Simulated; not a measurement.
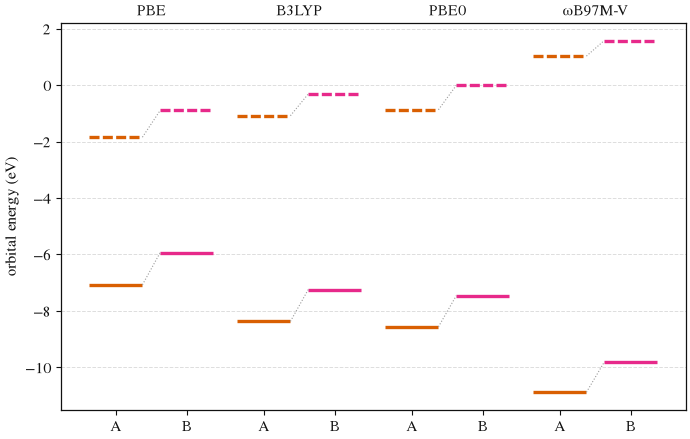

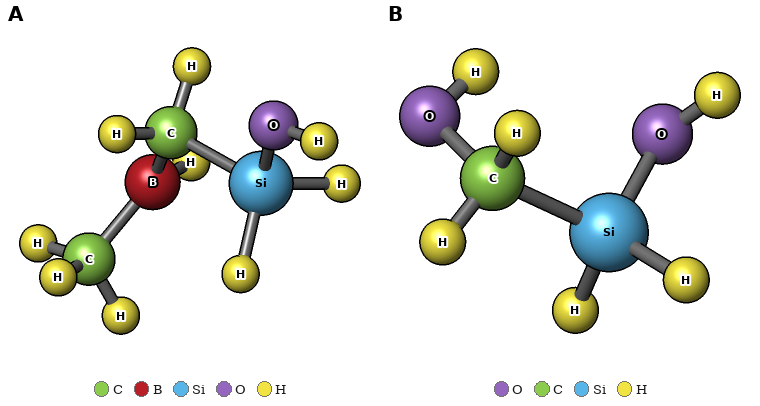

One change: A, C₂H₉BOSi (SMILES CBC[SiH2]O), becomes B, CH₆O₂Si (SMILES OC[SiH2]O). CH₄B (bound through B) on C is replaced by OH. HOMO (solid) and LUMO (dashed) computed in def2-TZVPP at PBE0-D4/def2-TZVP geometries, both minima by their frequencies, gas phase. Empty levels above zero depend strongly on the basis.

What does the change do to HOMO and LUMO?

PBE: the HOMO rises by 1.14 eV, the LUMO rises by 0.95 eV, and the separation goes from 5.23 to 5.04 eV. B3LYP: the HOMO rises by 1.12 eV, the LUMO rises by 0.77 eV, and the separation goes from 7.28 to 6.93 eV. PBE0: the HOMO rises by 1.10 eV, the LUMO rises by 0.86 eV, and the separation goes from 7.69 to 7.45 eV. ωB97M-V: the HOMO rises by 1.07 eV, the LUMO rises by 0.55 eV, and the separation goes from 11.91 to 11.39 eV.

Do the functionals agree on the effect?

They agree on the direction for both levels; the HOMO shift lies between 1.07 and 1.14 eV and the LUMO shift between 0.55 and 0.95 eV, while the separations themselves differ by up to 6.7 eV between functionals.

Caveats: one conformer of each flexible molecule.
